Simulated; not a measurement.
# Gate voltage at the highest density: 1T-NiSe2 monolayer

A layer charged from two gates alike needs a voltage that grows with the carrier density; the slope is e over the total capacitance.

How it was computed: unnamed code, plane waves with PAW datasets (the program's set soft_2), PBE-D3(BJ); isolated slab, charged sheets 5 Å from the outer atoms behind model barriers, atoms held, Fermi-Dirac smearing of 0.02585 eV. The voltage is that of the gates (their mean) against the layer's Fermi level, from the uncharged case, which has a gap of 0.09 eV.

```tsv
run	added electrons (10¹³ per cm²)	gate voltage (V)
run 1	1.00	0.37
run 2	3.00	1.07
run 3	6.00	2.09
run 4	10.00	?
```

**Question.** What value belongs in the row marked “?”, and how far can the other rows tell?

A least-squares line through the 3 rows shown has slope 0.3437 and intercept 0.0310; no row lies more than 0.01 V off it. The capacitance is 1.602/0.3437 = 4.66 µF/cm², against 3.54 µF/cm² for plates 5 Å apart in vacuum on both sides; it is the larger, as where the added charge has its centre outside the outer atoms (not examined here). At 10.00 it gives 0.3437 × 10.00 + 0.0310 = 3.47 V, beyond the rows fitted. Rounding and scatter of the rows alone allow about ±0.021 V there.

The run itself gives 3.43 V: a miss of −0.04 V, or 1.2 % of the value. The capacitance rises a little towards the highest density.

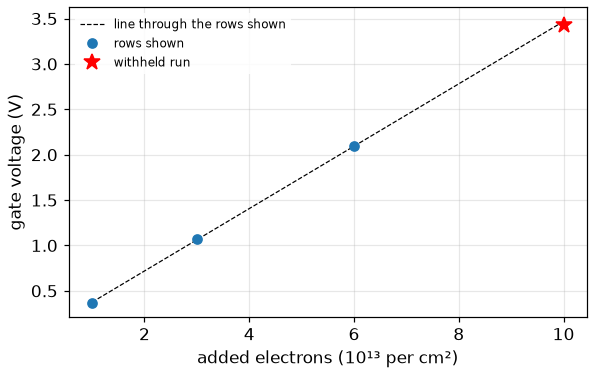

The fit and the withheld run.

**Limits.** The gates are model sheets, not atoms, and low densities sample few k-points.

Measured cost of this study's runs, whether or not they are used above (PBE-D3(BJ), NiSe2, 3 atoms, cutoff 420 eV), all on 4 threads of Arm Neoverse V1, shared host:

| run | charge | k-mesh | wall time |
| --- | --- | --- | --- |
| cell relaxation | 0 | 12×12×1 | 21 s |
| SCF, bands and DOS | 0 | 48×48×1 | 1.8 min |
| SCF and bands | -0.010566 | 48×48×1 | 1.9 min |
| SCF and bands | -0.031698 | 48×48×1 | 1.7 min |
| SCF and bands | -0.063394 | 48×48×1 | 1.7 min |
| SCF and bands | -0.105658 | 48×48×1 | 99 s |
| SCF and bands | +0.010566 | 48×48×1 | 99 s |
| SCF and bands | +0.031698 | 48×48×1 | 1.7 min |
| SCF, bands and DOS | +0.063394 | 48×48×1 | 2 min |
| SCF, bands and DOS | +0.105658 | 48×48×1 | 1.8 min |

[Logs are printed without paths, hosts, clocks, repeated set-up lines and the standing remarks that a program may print on its own settings, such as how far it seeks lower states.]
